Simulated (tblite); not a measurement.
# Calculation of the molecule and its ions, with input and output: C$_{2}$H$_{5}$B$_{5}$ (charge −2)

- system: C$_{2}$H$_{5}$B$_{5}$, charge −2
- method: GFN2-xTB, R-SCC (tblite 0.8.0)

The geometry comes from this level: GFN2-xTB.

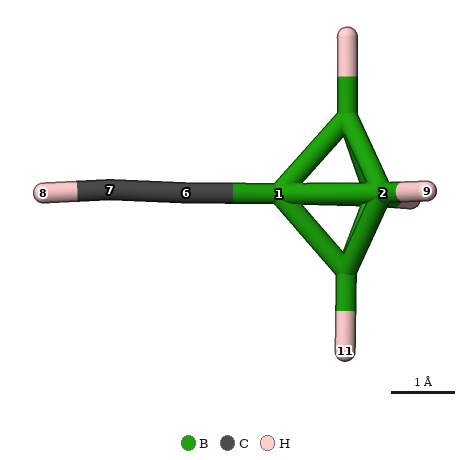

**Figure 1.** The input geometry (stick view, seen at a tilt; atoms are numbered from 1 in the order of the input). Bond lengths as drawn: B–B 1.63 to 1.86 Å, B–C 1.50 Å, B–H 1.28 Å, C–C 1.23 Å and C–H 1.07 Å.

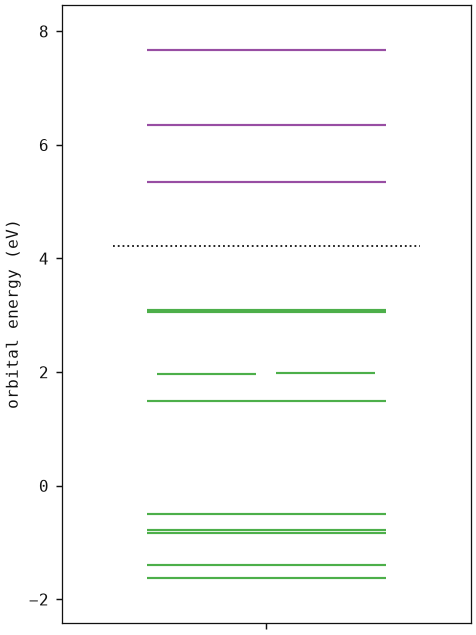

**Figure 2.** Orbital energies near the frontier; the dotted line parts filled from empty levels, and levels within 0.02 eV of each other stand side by side. Highest filled 3.10 eV, lowest empty 5.34 eV, 2.24 eV apart.

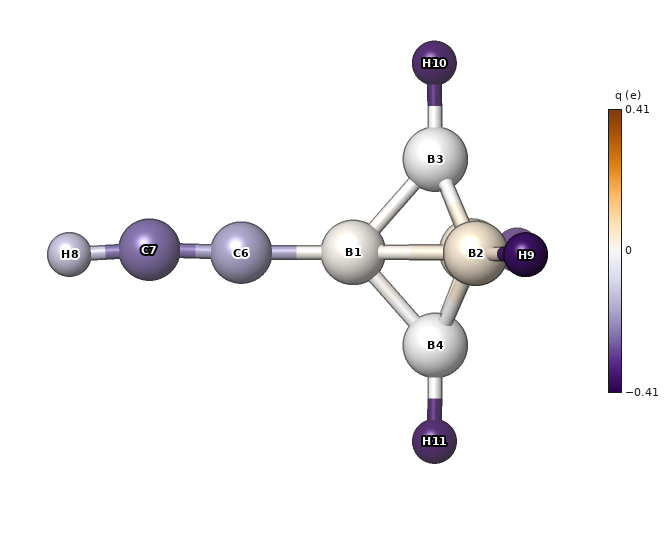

**Figure 3.** Mulliken charges, as the colour of each atom (ball-and-stick view, seen on its broad side; atoms are numbered from 1 in the order of the input). By element: B 0.00 to +0.05, C −0.27 to −0.18 and H −0.39 to −0.13 e.

The input that produced these results follows, with the program's output.

Input (run.py):
```python
# GFN2-xTB vertical ionisation and attachment
import json
import numpy as np
from tblite.interface import Calculator

symbols = ["B", "B", "B", "B", "B", "C", "C", "H", "H", "H", "H", "H"]
numbers = np.array([5, 5, 5, 5, 5, 6, 6, 1, 1, 1, 1, 1])
positions = np.array([  # bohr
    [0.078046, 0.408634, 0.484412],
    [1.055091, -2.462672, -1.284050],
    [1.220631, 0.399658, -2.433986],
    [-1.615640, -2.212756, 0.252316],
    [-1.708426, -0.580259, -2.371946],
    [0.460696, 2.199396, 2.640703],
    [0.835599, 3.701501, 4.367573],
    [1.047551, 4.909490, 5.977204],
    [2.533990, -4.348279, -1.550615],
    [2.687077, 1.763152, -3.799597],
    [-3.076606, -3.548017, 1.651167],
    [-3.518009, -0.229847, -3.933163],
])

def run(charge, uhf):
    xtb = Calculator("GFN2-xTB", numbers, positions, charge=charge, uhf=uhf)
    xtb.set("verbosity", 0)
    return xtb.singlepoint()

states = [[-2, 0], [-1, 1], [-3, 1]]  # charge, unpaired electrons
runs = [run(q, n) for q, n in states]
e = np.array([x.get('energy') for x in runs])
for (q, n), x in zip(states, e):
    print(f"charge {q:+d}, {n} unpaired: E = {x:.8f} Eh, relative {(x - e[0]) * 27.211386:.4f} eV")
ip, ea = (e[1] - e[0]) * 27.211386, (e[0] - e[2]) * 27.211386
print(f"vertical IP {ip:.4f} eV, vertical EA {ea:.4f} eV (differences of total energies, no empirical shift)")
print(f"chemical potential {-(ip + ea) / 2:.4f} eV, hardness {ip - ea:.4f} eV")
q0, qp, qm = (x.get("charges") for x in runs)
print("condensed Fukui functions   f-      f+")
for i, s in enumerate(symbols):
    print(f"{s:<2}{i + 1:<3} {qp[i] - q0[i]:24.4f} {q0[i] - qm[i]:7.4f}")
out = {k: np.asarray(runs[0].get(k)).tolist() for k in ("energy", "gradient", "charges", "dipole", "orbital-energies", "orbital-occupations")}
out.update(symbols=symbols, positions=(positions * 0.529177210903).tolist(), state_energies=e.tolist(), state_charges=[x.get("charges").tolist() for x in runs])
json.dump(out, open("results.json", "w"))
```

Launched with:
```bash
python run.py
```

Log:
```
charge -2, 0 unpaired: E = -12.97649991 Eh, relative 0.0000 eV
charge -1, 1 unpaired: E = -12.98095885 Eh, relative -0.1213 eV
charge -3, 1 unpaired: E = -12.66720987 Eh, relative 8.4162 eV
vertical IP -0.1213 eV, vertical EA -8.4162 eV (differences of total energies, no empirical shift)
chemical potential 4.2688 eV, hardness 8.2949 eV
condensed Fukui functions   f-      f+
B 1                     0.0635  0.0481
B 2                     0.0333  0.0043
B 3                     0.0598  0.0307
B 4                     0.0596  0.0310
B 5                     0.0333  0.0043
C 6                     0.0450  0.1183
C 7                     0.0878  0.1413
H 8                     0.0967  0.1304
H 9                     0.1306  0.1303
H 10                    0.1296  0.1150
H 11                    0.1298  0.1152
H 12                    0.1311  0.1309
```

Key numbers:

```json
{"quantity": "outcome", "value": "converged"}
{"quantity": "total energy", "value": "−12.976500 hartree"}
{"quantity": "basis functions", "value": "33"}
{"quantity": "largest force", "value": "0.016 eV/Å"}
{"quantity": "HOMO", "value": "3.10 eV"}
{"quantity": "LUMO", "value": "5.34 eV"}
{"quantity": "hardware", "value": "1 thread of Arm Neoverse V2, 24 GiB of memory available, shared host"}
{"quantity": "peak memory", "value": "0.11 GiB"}
```

Time and hardware: the tblite run behind this (12 atoms in its input) took 0.12 s of wall time on one thread of Arm Neoverse V2. The machine was shared with other jobs, which can slow a run.
